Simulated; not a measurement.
# Calculations on BSiH7O

## 1. Relaxation

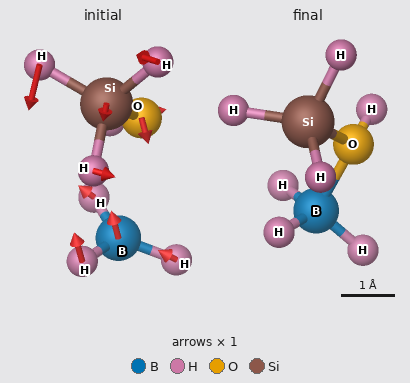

The structure of BSiH7O before (left) and after (right) a relaxation, at one scale. The red arrows give the displacements, at their true length.

Style: ball-and-stick. Shown from a free direction.

The run was meant to prepare an end point of a later path (reaction) calculation, from a guessed geometry; whether the relaxed structure still is that end point isn't judged here.

Theory: RKS PBE0-D4/def2-SVP.

Input file:
```yaml
crystal:
  periodic: [false, false, false]
  atoms:
    - { symbol: B, position_ang: [0.065818, 0.436574, 0.015942] }
    - { symbol: H, position_ang: [-0.169151, 0.418603, 1.192864] }
    - { symbol: H, position_ang: [1.177052, 0.709206, -0.362382] }
    - { symbol: H, position_ang: [-0.842636, 0.298324, -0.766387] }
    - { symbol: O, position_ang: [0.294329, -2.067968, 0.666392] }
    - { symbol: Si, position_ang: [-0.726456, -3.159254, -0.100947] }
    - { symbol: H, position_ang: [0.057214, -4.404076, -0.326249] }
    - { symbol: H, position_ang: [-1.915215, -3.449526, 0.758379] }
    - { symbol: H, position_ang: [-1.194023, -2.622366, -1.413079] }
    - { symbol: H, position_ang: [-0.101633, -1.440919, 1.312367] }
basis:
  gaussian: { orbitals: def2-SVP }
hamiltonian:
  xc: pbe0
  dispersion: d4
relax:
  f_tol: 0.03
  max_steps: 50
```

Launched with:
```bash
dft run input.yaml --threads 2 --pin off --max-ram 3072MiB --backend cpu --events-out ev --progress --plain --runs-dir out
```

Question: Summarise the run.

Answer: The energy falls by 0.708 eV in 15 accepted moves (16 points after the start). Largest force component: 0.88 eV/Å at the start, 0.021 eV/Å at the end. The line search rejected the trial step at point 13 of the run, counted from 0. The forces were under the threshold at step 14 (counted from 0), but the run went on from there. H10 moves most after the best rigid fit: 1.12 Å. By element the largest moves are H 1.12 Å, B 0.61 Å, O 0.53 Å, Si 0.39 Å. Some distances before and after: B1–O5 2.598 → 1.644 Å, B1–Si6 3.684 → 2.770 Å, O5–Si6 1.680 → 1.725 Å, B1–H4 1.207 → 1.231 Å. New bonds form, among them: B1–O5 (2.60 → 1.64 Å). Bond angles that change, for instance: H3–B1–H4 121.1° → 113.9°, H2–B1–H4 119.1° → 113.2°, H8–Si6–H9 109.0° → 114.0°. Among other motions, groups turn about O5–Si6 by about 115°. Cost: 26 s on 2 threads of Arm Neoverse V1, on a shared host, peak memory 0.15 GiB.

## 2. Relaxation

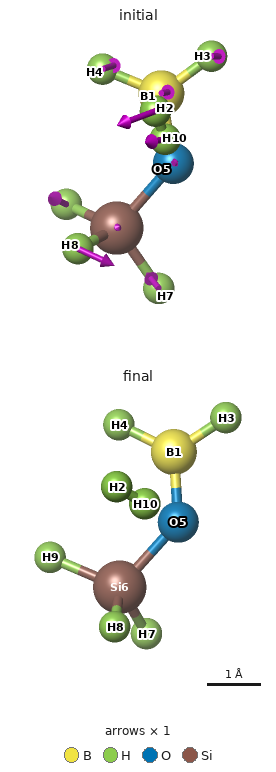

The structure of BSiH$_{7}$O before (top) and after (bottom) a relaxation, at one scale. The purple arrows give the displacements, at their true length.

The picture is a ball-and-stick view, seen from a free direction.

The run was meant to prepare an end point of a later path (reaction) calculation, from a guessed geometry; whether the relaxed structure still is that end point isn't judged here.

These are results of RKS PBE0-D4/def2-SVP, not measurements.

Input file:
```yaml
crystal:
  periodic: [false, false, false]
  atoms:
    - { symbol: B, position_ang: [0.165754, -0.349053, -0.337255] }
    - { symbol: H, position_ang: [-0.293554, 0.017552, 1.982975] }
    - { symbol: H, position_ang: [1.113785, 0.390302, -0.192496] }
    - { symbol: H, position_ang: [-0.911702, 0.073265, -0.708952] }
    - { symbol: O, position_ang: [0.364555, -1.701154, -0.148327] }
    - { symbol: Si, position_ang: [-0.704867, -2.988614, -0.314536] }
    - { symbol: H, position_ang: [0.104047, -4.236503, -0.329571] }
    - { symbol: H, position_ang: [-1.62969, -3.004081, 0.852777] }
    - { symbol: H, position_ang: [-1.49066, -2.857666, -1.574364] }
    - { symbol: H, position_ang: [-0.072367, -0.625449, 1.746647] }
basis:
  gaussian: { orbitals: def2-SVP }
hamiltonian:
  xc: pbe0
  dispersion: d4
relax:
  f_tol: 0.03
  max_steps: 50
```

Run as
```bash
dft run input.yaml --threads 2 --pin off --max-ram 3072MiB --backend cpu --events-out ev --progress --plain --runs-dir out
```

**What changed between the two?**

The atom that moves furthest after the best rigid fit is H2 (0.98 Å). By element the largest moves are H 0.98 Å, B 0.51 Å, O 0.13 Å, Si 0.11 Å. Some distances before and after: H2–H10 0.720 → 0.762 Å, B1–O5 1.380 → 1.347 Å. Among the angles between lasting bonds that change: B1–O5–Si6 130.2° → 132.7°. Among other motions, groups turn about O5–Si6 by about 45°. Over 21 accepted moves (24 points after the start) the energy falls by 18.9 kJ/mol. Largest force component: 1.5 eV/Å at the start, 0.02 eV/Å at the end. The line search rejected the trial steps at points 3, 11, 22 of the run, counted from 0. The forces were under the threshold at step 17 (counted from 0), but the run went on from there. The run took 37 s on 2 threads of Arm Neoverse V1, with other jobs on the host, peak memory 0.15 GiB.

## 3. Path

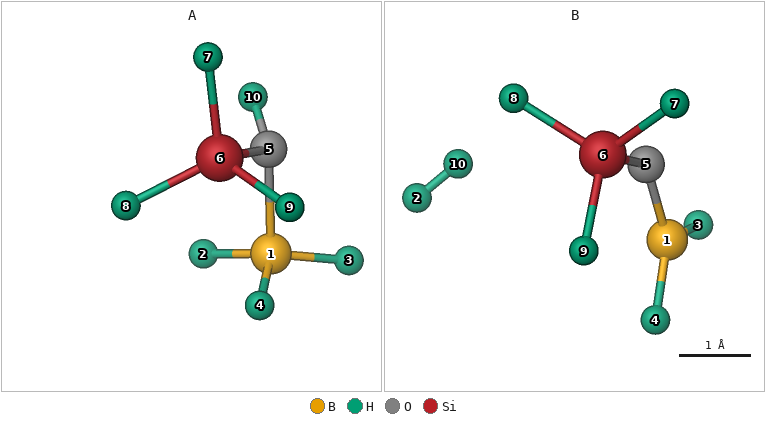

The two relaxed end points of a path for BSiH₇O. The picture is a ball-and-stick view, seen from a free direction.

Computed with RKS PBE0-D4/def2-SVP.

Run with 5 movable images; climbing image; force threshold 0.03 eV/Å; iteration limit 60.

Start:
```xyz
10

B    -0.1361   -0.1155    0.1651
H    -0.5267    0.2352    1.2682
H     0.7882    0.5225   -0.3035
H    -1.0532   -0.3238   -0.6298
O     0.4217   -1.6481    0.3698
Si   -0.7454   -2.7957   -0.1748
H    -0.1907   -4.1044    0.2822
H    -2.0580   -2.5422    0.4680
H    -0.7731   -2.7174   -1.6517
H     0.9186   -1.7919    1.1833
```

End:
```xyz
10

B     0.5270   -0.4799   -0.7289
H    -1.2085    0.0171    2.4174
H     1.5116    0.1975   -0.5334
H    -0.4001   -0.0800   -1.4077
O     0.4815   -1.7068   -0.1737
Si   -0.6714   -2.9328   -0.2049
H    -0.0456   -4.1316   -0.8276
H    -1.0573   -3.2292    1.2020
H    -1.8616   -2.4955   -0.9928
H    -0.6302   -0.4401    2.2264
```

What barrier does the band find between them, and by what path?

The highest point, image 3, lies 83.0 kJ/mol above the start and 134.5 kJ/mol above the end; the end is at −51.5 kJ/mol relative to the start. Breaking: B1–H2 (1.22 → 1.34 at the top → 3.63 Å), O5–H10 (0.96 → 1.24 at the top → 2.93 Å). Forming: H2–H10 (2.49 → 1.04 at the top → 0.76 Å). The band converged in 36 iterations. The largest component of the band force went from 7 to 0.018 eV/Å. The climbing image converged on the top of the path. Its vibrational analysis gives one imaginary mode (1311i cm⁻¹), as a transition state must have.

Energies of the converged images:

```csv
image,path (Å),E (kJ/mol)
0,0.00,0.0
1,0.61,1.9
2,1.22,21.8
3,1.83,83.0
4,3.35,-46.1
5,4.87,-49.7
6,6.38,-51.5
```

The geometry at the top of the path:

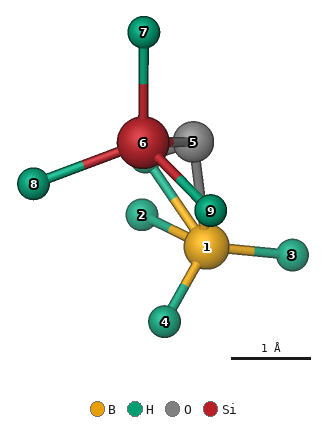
